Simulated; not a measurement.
# Stretching a chain: zigzag Ir chain

Runs of a zigzag Ir chain, by PBE; each point is a run of its own. Spin–orbit coupling is left out.

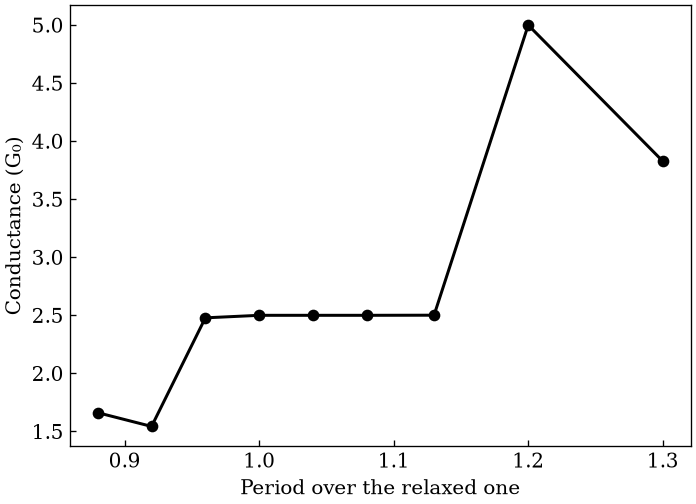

At the relaxed period the conductance is 2.50 G₀; squeezed to 0.88 of it the chain has 1.66 and drawn out to 1.30 it has 3.83. The sizes of the chain's magnetic moments add up to 2.2 μB a cell at 0.88 and 3.3 at 1.3. They change most between 1.2 and 1.3, from 1.6 to 3.3 μB, where the conductance goes from 5.00 to 3.83 G₀; runs started from other moments may change elsewhere. The atoms stay evenly spaced along the axis here, where a real chain might bend, pair up or break. The values count the open channels of a perfect chain, without contacts. Thermal smearing or an odd number of channels over both spins keeps some of them from being whole numbers.

| Period over the relaxed one | Conductance (G₀) |
| --- | --- |
| 0.88 | 1.66 |
| 0.92 | 1.54 |
| 0.96 | 2.48 |
| 1 | 2.50 |
| 1.04 | 2.50 |
| 1.08 | 2.50 |
| 1.13 | 2.50 |
| 1.2 | 5.00 |
| 1.3 | 3.83 |

Values given without a source come from calculations.

Measured cost of this study's runs, whether or not they are used above (SCF and transmission, PBE, spin-polarised, Ir, 2 atoms, cutoff 420 eV), all on 4 threads of Arm Neoverse V2, shared host:

| k-mesh | runs | wall time |
| --- | --- | --- |
| 1×1×23 | 1 | 46 s |
| 1×1×22 | 1 | 51 s |
| 1×1×21 | 1 | 47 s |
| 1×1×20 | 2 | 44 to 51 s each |
| 1×1×19 | 1 | 41 s |
| 1×1×18 | 1 | 41 s |
| 1×1×17 | 1 | 34 s |
| 1×1×16 | 1 | 90 s |
